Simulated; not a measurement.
# Transmission over the surface Brillouin zone: Pd(100) / 3 x (3 Rh(100), 3 Pd(100)) / Pd(100)

Electrons pass Pd(100) / 3 x (3 Rh(100), 3 Pd(100)) / Pd(100) along the stacking direction (PBE). Each point is one wave vector in the plane, which is kept on the way through; one spin is counted, at 0.01 eV from the Fermi level. The mesh has 26 × 26 points. All parts share one lattice in the plane, so those that would have another are stretched or squeezed there. The atoms stand where they were built, without relaxation.

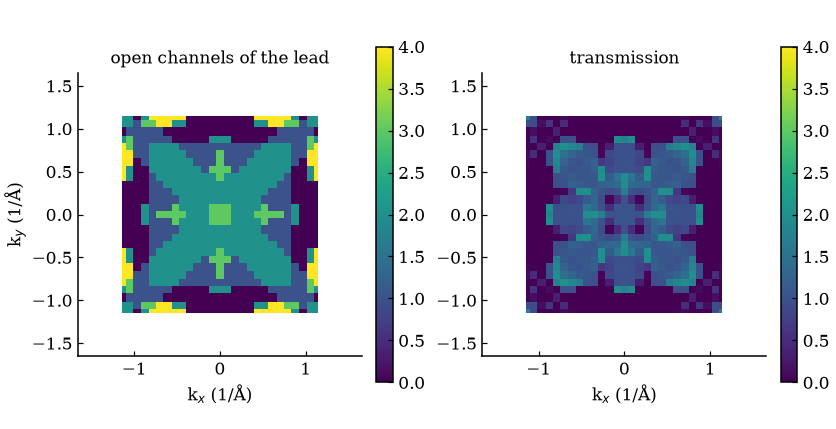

Averaged over the zone the lead offers 1.46 channels a cell and 0.68 passes, 47 %. Over 23 % of the zone the lead has no channel at this energy, so nothing can pass there.

Values given without a source come from calculations.

Cost of the run (SCF and transmission, PBE, Pd5Rh3, 24 atoms, k-mesh 14×14×1, cutoff 420 eV): 3.7 min of wall time on 4 threads of Intel Xeon Platinum 8559C (Emerald Rapids), shared host.
